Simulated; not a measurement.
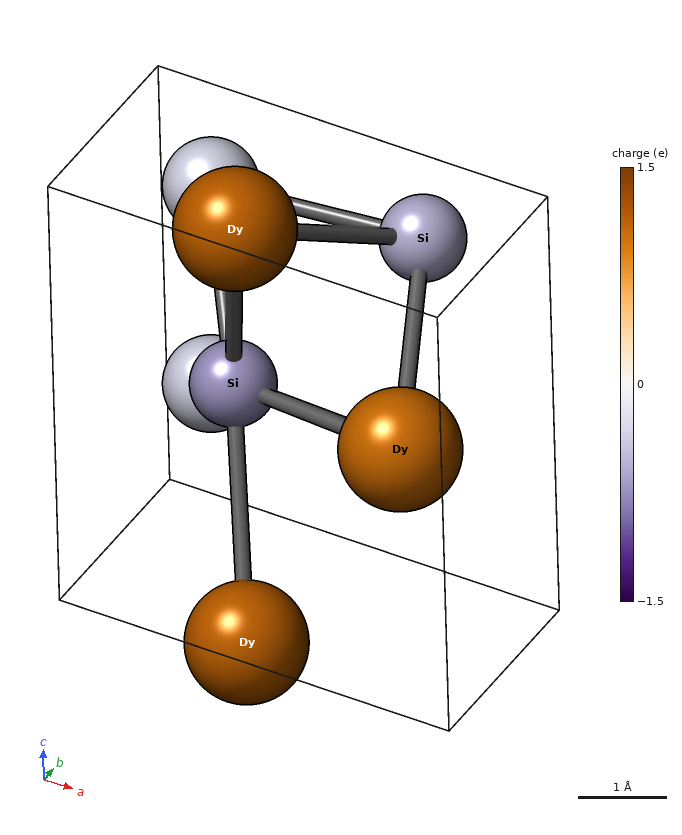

The figure gives a ball-and-stick picture of the atoms, viewed slightly off an axis. One simulation cell is framed, with atoms on its boundary repeated. The atoms of this Dy2Fe3Si2 cell are coloured by their Bader charge.

Level of theory and settings: DFT, PAW plane waves, RPBE, plane-wave cutoff 420 eV, a 4×4×4 sampling of the Brillouin zone, Fermi-Dirac smearing of 0.1 eV, no spin polarisation (a spin-restricted run, not always the ground state).

Q: What charges do the elements carry?

A: Most positive: Dy; most negative: Si. Charges: about Dy +1.0 to +1.1 e; Fe -0.3 e; Si -0.7 to -0.5 e.

Provenance: a made-up disordered cell; not relaxed. It went into a calculation with the program.

At this level of theory the cell isn't at rest (force components up to 1.3 eV/Å), so its distances can differ from those at equilibrium, the more so the softer the solid.

The run behind this (7 atoms in its input) took 2.6 min (wall time) on one thread (processor not recorded). The program was a development build.
